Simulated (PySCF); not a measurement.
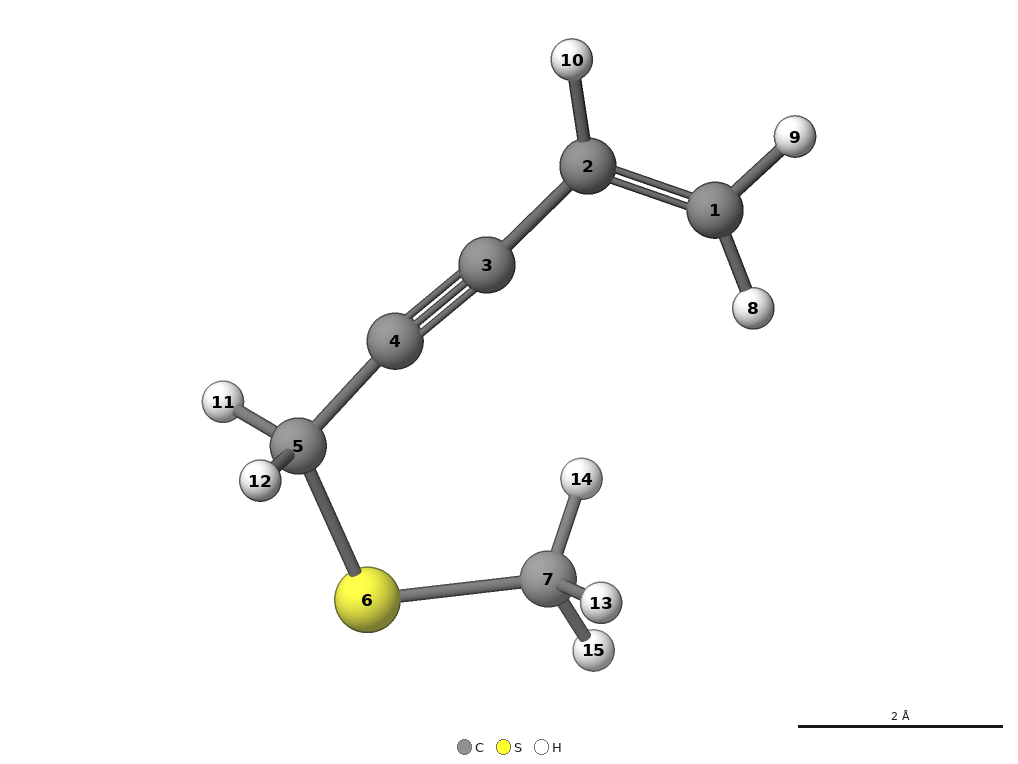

Geometry: a frame of a GFN2-xTB molecular-dynamics simulation, not a minimum.

What are the angles C1–C2–C3, C2–C1–H8, C2–C3–C4, C3–C2–H10, C3–C4–C5, C4–C5–S6, C4–C5–H11, C4–C5–H12, C5–S6–C7, S6–C5–H12, S6–C7–H13, S6–C7–H15?

```csv
angle,degrees
C1–C2–C3,116.4
C2–C1–H8,129.2
C2–C3–C4,173.9
C3–C2–H10,127.6
C3–C4–C5,171.1
C4–C5–S6,115.6
C4–C5–H11,106.6
C4–C5–H12,106.8
C5–S6–C7,108.5
S6–C5–H12,104.8
S6–C7–H13,110.2
S6–C7–H15,113.9
```

Cost: the PBE0/pcSseg-1 NMR shielding run behind this (15 atoms in its input) took 49 s (wall time) on one thread (processor not recorded).
